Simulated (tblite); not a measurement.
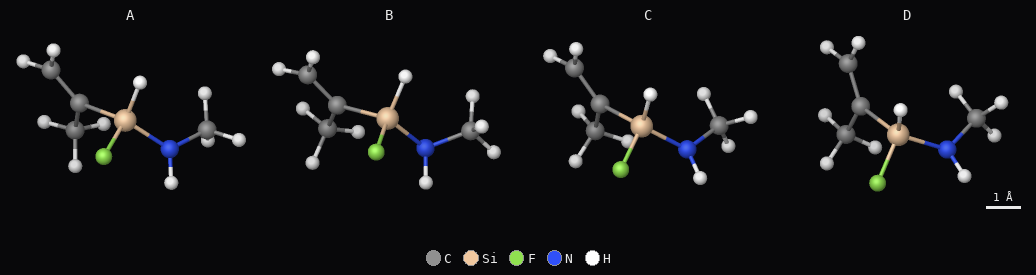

4 geometries from one relaxation of C4H10FNSi, in shuffled order. Style: ball-and-stick. Shown from a free direction.

All numbers below come from GFN2-xTB geometry optimisation, gas phase in tblite 0.8.0. 

Put them in the order of the run, from the start to the converged end.

B, A, C, D. They are steps 0, 64, 124, 214, at +13.8 kcal/mol, +2.06 kcal/mol, +1.00 kcal/mol relative to the last. The largest move after the best rigid fit is that of an H atom, 1.56 Å. By element the largest moves are H 1.56 Å, F 1.22 Å, C 0.80 Å, Si 0.59 Å, N 0.55 Å. Near-neighbour distances that change, for instance: N–Si 1.787 → 1.714 Å, F–Si 1.684 → 1.617 Å, C–Si 1.844 → 1.887 Å, C–H 1.128 → 1.089 Å. Bond angles that change, for instance: Si–N–C 111.9° → 124.4°, H–C–H 123.3° → 115.9°, C–C–Si 122.1° → 116.4°. Among other motions, groups turn about C–Si by about 55°, C–N by about 25°. The energy falls by 13.8 kcal/mol in 214 geometry steps. The run took 4.4 s on 1 thread of Intel(R) Xeon(R) Processor @ 2.50GHz (shared host).
